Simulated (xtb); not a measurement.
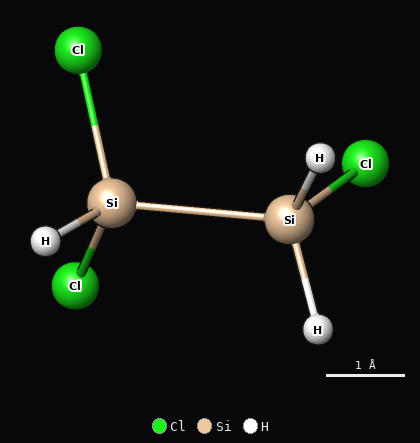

**Figure 1.** The starting structure (ball-and-stick view, seen at a tilt).

Geometry relaxation, with input and output: Si2H3Cl3 (part 1 of 3)

Si2H3Cl3, SMILES Cl[SiH2][SiH](Cl)Cl, computed with GFN2-xTB (xtb 6.7.1 later snapshot).

The geometry comes from this level: PBE0-D4/def2-TZVP.

**What the program printed**
```
* xtb version 6.7.1
   ID    Z sym.   atoms
    1   17 cl     1, 4, 5
    2   14 si     2, 3
    3    1 h      6-8

           -------------------------------------------------
          |                Calculation Setup                |
           -------------------------------------------------

          program call               : xtb mol.coord --opt --gfn2 -u 0
          coordinate file            : mol.coord
          omp threads                :                     1

           -------------------------------------------------
          |                 G F N 2 - x T B                 |
           -------------------------------------------------

      * Hamiltonian:
        H0-scaling (s, p, d)           1.850000    2.230000    2.230000
        zeta-weighting                 0.500000
      * Dispersion:
        s8                             2.700000
        a1                             0.520000
        a2                             5.000000
        s9                             5.000000
      * Repulsion:
        kExp                           1.500000    1.000000
        rExp                           1.000000
      * Coulomb:
        alpha                          2.000000
        third order                    shell-resolved
        anisotropic                    true
        a3                             3.000000
        a5                             4.000000
        cn-shift                       1.200000
        cn-exp                         4.000000
        max-rad                        5.000000

          ...................................................
          :                      SETUP                      :
          :.................................................:
          :  # basis functions                  53          :
          :  # atomic orbitals                  48          :
          :  # shells                           18          :
          :  # electrons                        32          :
          :  max. iterations                   250          :
          :  Hamiltonian                  GFN2-xTB          :
          :  restarted?                      false          :
          :  GBSA solvation                  false          :
          :  PC potential                    false          :
          :  electronic temp.          300.0000000     K    :
          :  accuracy                    1.0000000          :
          :  -> integral cutoff          0.2500000E+02      :
          :  -> integral neglect         0.1000000E-07      :
          :  -> SCF convergence          0.1000000E-05 Eh   :
          :  -> wf. convergence          0.1000000E-03 e    :
          :  Broyden damping             0.4000000          :
          :  net charge                          0          :
          :  unpaired electrons                  0          :
          ...................................................

 iter      E             dE          RMSdq      gap      omega  full diag
   1    -18.6832993 -0.186833E+02  0.787E+00    4.57       0.0  T
   2    -18.7998398 -0.116540E+00  0.380E+00    4.01       1.0  T
   3    -18.8099086 -0.100688E-01  0.224E+00    4.19       1.0  T
   4    -18.8076254  0.228319E-02  0.130E+00    4.19       1.0  T
   5    -18.8126607 -0.503532E-02  0.595E-01    4.21       1.0  T
   6    -18.8123450  0.315728E-03  0.426E-01    4.23       1.0  T
   7    -18.8128432 -0.498235E-03  0.956E-02    4.21       1.0  T
   8    -18.8128541 -0.108624E-04  0.390E-02    4.21       1.0  T
   9    -18.8128547 -0.603880E-06  0.296E-02    4.21       1.2  T
  10    -18.8128553 -0.601360E-06  0.211E-02    4.21       1.7  T
  11    -18.8128566 -0.131616E-05  0.266E-03    4.21      13.3  T
  12    -18.8128566  0.487974E-07  0.515E-03    4.21       6.9  T
  13    -18.8128566 -0.521180E-07  0.206E-03    4.21      17.2  T
  14    -18.8128566 -0.701098E-08  0.114E-03    4.21      31.0  T
  15    -18.8128566 -0.245900E-08  0.482E-04    4.21      73.3  T
  16    -18.8128566 -0.646523E-09  0.194E-04    4.21     182.5  T

   *** convergence criteria satisfied after 16 iterations ***

         #    Occupation            Energy/Eh            Energy/eV
      -------------------------------------------------------------
         1        2.0000           -1.0719667             -29.1697
       ...           ...                  ...                  ...
        10        2.0000           -0.4598414             -12.5129
        11        2.0000           -0.4458633             -12.1326
        12        2.0000           -0.4450391             -12.1101
        13        2.0000           -0.4408198             -11.9953
        14        2.0000           -0.4384712             -11.9314
        15        2.0000           -0.4355248             -11.8512
        16        2.0000           -0.3933758             -10.7043 (HOMO)
        17                         -0.2387393              -6.4964 (LUMO)
        18                         -0.2268393              -6.1726
        19                         -0.2062306              -5.6118
        20                         -0.1866902              -5.0801
        21                         -0.1696674              -4.6169
       ...                                ...                  ...
        48                          0.7763955              21.1268
      -------------------------------------------------------------
                  HL-Gap            0.1546366 Eh            4.2079 eV
             Fermi-level           -0.3160575 Eh           -8.6004 eV

 SCC (total)                   0 d,  0 h,  0 min,  0.012 sec
 SCC setup                      ...        0 min,  0.000 sec (  0.666%)
 Dispersion                     ...        0 min,  0.000 sec (  0.246%)
 classical contributions        ...        0 min,  0.000 sec (  0.058%)
 integral evaluation            ...        0 min,  0.002 sec ( 13.276%)
 iterations                     ...        0 min,  0.007 sec ( 62.885%)
 molecular gradient             ...        0 min,  0.003 sec ( 22.066%)
 printout                       ...        0 min,  0.000 sec (  0.686%)

         :::::::::::::::::::::::::::::::::::::::::::::::::::::
         ::                     SUMMARY                     ::
         :::::::::::::::::::::::::::::::::::::::::::::::::::::
         :: total energy             -18.767531067062 Eh    ::
         :: gradient norm              0.021034971972 Eh/a0 ::
         :: HOMO-LUMO gap              4.207875365843 eV    ::
         ::.................................................::
         :: SCC energy               -18.812842224179 Eh    ::
         :: -> isotropic ES            0.037338245832 Eh    ::
         :: -> anisotropic ES         -0.001174292573 Eh    ::
         :: -> anisotropic XC          0.001967456955 Eh    ::
         :: -> dispersion             -0.008300520702 Eh    ::
         :: repulsion energy           0.045311157116 Eh    ::
         :: add. restraining           0.000000000000 Eh    ::
         :: total charge              -0.000000000000 e     ::
         :::::::::::::::::::::::::::::::::::::::::::::::::::::

      -----------------------------------------------------------
     |                   =====================                   |
     |                        A N C O P T                        |
     |                   =====================                   |
     |               Approximate Normal Coordinate               |
     |                Rational Function Optimizer                |
      -----------------------------------------------------------

          ...................................................
          :                      SETUP                      :
          :.................................................:
          :   optimization level            normal          :
          :   max. optcycles                   200          :
          :   ANC micro-cycles                  20          :
          :   degrees of freedom                18          :
          :.................................................:
          :   RF solver                   davidson          :
          :   write xtbopt.log                true          :
          :   linear?                        false          :
          :   energy convergence         0.5000000E-05 Eh   :
          :   grad. convergence          0.1000000E-02 Eh/α :
          :   maximum RF displ.          1.0000000          :
          :   Hlow (freq-cutoff)         0.1000000E-01      :
          :   Hmax (freq-cutoff)         5.0000000          :
          :   S6 in model hess.         20.0000000          :
          ...................................................

generating ANC from exact Hessian ...
Using Lindh-Hessian (1995)
 Shifting diagonal of input Hessian by    1.0334115385686050E-002
 Lowest  eigenvalues of input Hessian
    0.010000    0.000000    0.000000    0.000000    0.000000    0.000000
    0.000000    0.011051    0.011226    0.012192    0.012741    0.013670
    0.015921    0.019646    0.021597    0.021789    0.028504    0.075267
 Highest eigenvalues
    0.248914    0.279870    0.377399    0.450838    0.498328    0.541692

........................................................................
.............................. CYCLE    1 ..............................
........................................................................

 iter      E             dE          RMSdq      gap      omega  full diag
   1    -18.8128566 -0.188129E+02  0.847E-05    4.21       0.0  T
   2    -18.8128566 -0.120259E-10  0.525E-05    4.21     673.4  T
   3    -18.8128566 -0.370193E-11  0.378E-05    4.21     935.5  T
     SCC iter.                  ...        0 min,  0.002 sec
     gradient                   ...        0 min,  0.003 sec
 * total energy  :   -18.7675311 Eh     change       -0.9625012E-10 Eh
   gradient norm :     0.0210349 Eh/α   predicted     0.0000000E+00 (-100.00%)
   displ. norm   :     0.3475882 α      lambda       -0.4633235E-02
   maximum displ.:     0.2496983 α      in ANC's #6, #12, #3, ...

........................................................................
.............................. CYCLE    2 ..............................
........................................................................

 iter      E             dE          RMSdq      gap      omega  full diag
   1    -18.8233224 -0.188233E+02  0.736E-01    4.28       0.0  T
   2    -18.8233644 -0.419146E-04  0.471E-01    4.27       1.0  T
   3    -18.8233373  0.270316E-04  0.174E-01    4.28       1.0  T
   4    -18.8234103 -0.729593E-04  0.956E-02    4.27       1.0  T
   5    -18.8234177 -0.739485E-05  0.608E-02    4.27       1.0  T
   6    -18.8234224 -0.468292E-05  0.439E-02    4.28       1.0  T
   7    -18.8234253 -0.291828E-05  0.175E-02    4.28       2.0  T
   8    -18.8234256 -0.349653E-06  0.840E-03    4.28       4.2  T
   9    -18.8234258 -0.115590E-06  0.431E-03    4.28       8.2  T
  10    -18.8234258 -0.513768E-07  0.264E-03    4.28      13.4  T
  11    -18.8234258 -0.223911E-07  0.102E-03    4.28      34.5  T
  12    -18.8234258 -0.170386E-08  0.494E-04    4.28      71.5  T
  13    -18.8234258 -0.422624E-09  0.331E-04    4.28     106.8  T
     SCC iter.                  ...        0 min,  0.006 sec
     gradient                   ...        0 min,  0.002 sec
 * total energy  :   -18.7689982 Eh     change       -0.1467126E-02 Eh
   gradient norm :     0.0202917 Eh/α   predicted    -0.2596508E-02 (  76.98%)
   displ. norm   :     0.1691947 α      lambda       -0.1986212E-02
   maximum displ.:     0.1325021 α      in ANC's #3, #12, #14, ...

........................................................................
.............................. CYCLE    3 ..............................
........................................................................

 iter      E             dE          RMSdq      gap      omega  full diag
   1    -18.8250011 -0.188250E+02  0.468E-01    4.31       0.0  T
   2    -18.8250722 -0.710985E-04  0.331E-01    4.32       1.0  T
   3    -18.8250802 -0.804854E-05  0.144E-01    4.32       1.0  T
   4    -18.8250915 -0.112832E-04  0.513E-02    4.32       1.0  T
   5    -18.8250951 -0.360648E-05  0.330E-02    4.32       1.1  T
   6    -18.8250967 -0.157172E-05  0.177E-02    4.32       2.0  T
   7    -18.8250971 -0.469205E-06  0.754E-03    4.32       4.7  T
   8    -18.8250973 -0.133793E-06  0.429E-03    4.32       8.2  T
   9    -18.8250973 -0.445809E-07  0.322E-03    4.32      11.0  T
  10    -18.8250973 -0.285858E-07  0.150E-03    4.32      23.6  T
  11    -18.8250973 -0.615638E-08  0.984E-04    4.32      35.9  T
  12    -18.8250973 -0.675360E-09  0.250E-04    4.32     141.3  T
     SCC iter.                  ...        0 min,  0.005 sec
     gradient                   ...        0 min,  0.002 sec
 * total energy  :   -18.7696615 Eh     change       -0.6633251E-03 Eh
   gradient norm :     0.0088649 Eh/α   predicted    -0.1021536E-02 (  54.00%)
   displ. norm   :     0.1197382 α      lambda       -0.3883704E-03
   maximum displ.:     0.0873287 α      in ANC's #3, #6, #7, ...

........................................................................
.............................. CYCLE    4 ..............................
........................................................................

 iter      E             dE          RMSdq      gap      omega  full diag
   1    -18.8242112 -0.188242E+02  0.305E-01    4.31       0.0  T
   2    -18.8242183 -0.700954E-05  0.234E-01    4.30       1.0  T
   3    -18.8242140  0.425054E-05  0.552E-02    4.30       1.0  T
   4    -18.8242217 -0.771140E-05  0.245E-02    4.30       1.4  T
   5    -18.8242218 -0.123864E-06  0.142E-02    4.30       2.5  T
   6    -18.8242222 -0.360380E-06  0.999E-03    4.30       3.5  T
   7    -18.8242224 -0.181016E-06  0.479E-03    4.30       7.4  T
   8    -18.8242225 -0.871664E-07  0.291E-03    4.30      12.1  T
   9    -18.8242225 -0.219994E-07  0.159E-03    4.30      22.2  T
  10    -18.8242225 -0.374666E-08  0.740E-04    4.30      47.8  T
  11    -18.8242225 -0.114001E-08  0.514E-04    4.30      68.8  T
     SCC iter.                  ...        0 min,  0.005 sec
     gradient                   ...        0 min,  0.003 sec
 * total energy  :   -18.7698697 Eh     change       -0.2082157E-03 Eh
   gradient norm :     0.0022396 Eh/α   predicted    -0.1969680E-03 (  -5.40%)
   displ. norm   :     0.0494766 α      lambda       -0.4569095E-04
   maximum displ.:     0.0448924 α      in ANC's #3, #9, #12, ...

........................................................................
.............................. CYCLE    5 ..............................
........................................................................

 iter      E             dE          RMSdq      gap      omega  full diag
   1    -18.8245191 -0.188245E+02  0.964E-02    4.30       0.0  T
   2    -18.8245196 -0.478076E-06  0.649E-02    4.30       1.0  T
   3    -18.8245194  0.210737E-06  0.170E-02    4.30       2.1  T
   4    -18.8245201 -0.730460E-06  0.916E-03    4.30       3.9  T
   5    -18.8245202 -0.868191E-07  0.590E-03    4.30       6.0  T
   6    -18.8245202 -0.215136E-07  0.497E-03    4.30       7.1  T
   7    -18.8245203 -0.738860E-07  0.289E-03    4.30      12.2  T
   8    -18.8245203 -0.281571E-07  0.135E-03    4.30      26.1  T
   9    -18.8245203 -0.301724E-08  0.742E-04    4.30      47.6  T
  10    -18.8245203 -0.102581E-08  0.340E-04    4.30     103.9  T
     SCC iter.                  ...        0 min,  0.004 sec
     gradient                   ...        0 min,  0.002 sec
 * total energy  :   -18.7698964 Eh     change       -0.2662799E-04 Eh
   gradient norm :     0.0011618 Eh/α   predicted    -0.2290245E-04 ( -13.99%)
   displ. norm   :     0.0561794 α      lambda       -0.1789881E-04
   maximum displ.:     0.0490953 α      in ANC's #3, #6, #9, ...

........................................................................
.............................. CYCLE    6 ..............................
........................................................................

 iter      E             dE          RMSdq      gap      omega  full diag
   1    -18.8246757 -0.188247E+02  0.122E-01    4.31       0.0  T
   2    -18.8246767 -0.993410E-06  0.776E-02    4.31       1.0  T
   3    -18.8246769 -0.242441E-06  0.201E-02    4.31       1.8  T
   4    -18.8246774 -0.441147E-06  0.126E-02    4.31       2.8  T
   5    -18.8246775 -0.179687E-06  0.662E-03    4.31       5.3  T
   6    -18.8246776 -0.722070E-07  0.570E-03    4.31       6.2  T
   7    -18.8246777 -0.621618E-07  0.284E-03    4.31      12.4  T
   8    -18.8246777 -0.190922E-07  0.109E-03    4.31      32.6  T
   9    -18.8246777 -0.238871E-08  0.694E-04    4.31      51.0  T
  10    -18.8246777 -0.111461E-08  0.424E-04    4.31      83.4  T
     SCC iter.                  ...        0 min,  0.005 sec
     gradient                   ...        0 min,  0.002 sec
 * total energy  :   -18.7698993 Eh     change       -0.2972264E-05 Eh
   gradient norm :     0.0010267 Eh/α   predicted    -0.8961152E-05 ( 201.49%)
   displ. norm   :     0.0226651 α      lambda       -0.1148249E-04
   maximum displ.:     0.0122420 α      in ANC's #9, #6, #7, ...

........................................................................
.............................. CYCLE    7 ..............................
........................................................................
```

Run time: the xtb run behind this (8 atoms in its input) took 0.11 s on one thread of Arm Neoverse V1. Command: `xtb mol.coord --opt --gfn2 -u 0 | tee out.txt`. The host was shared with other jobs.
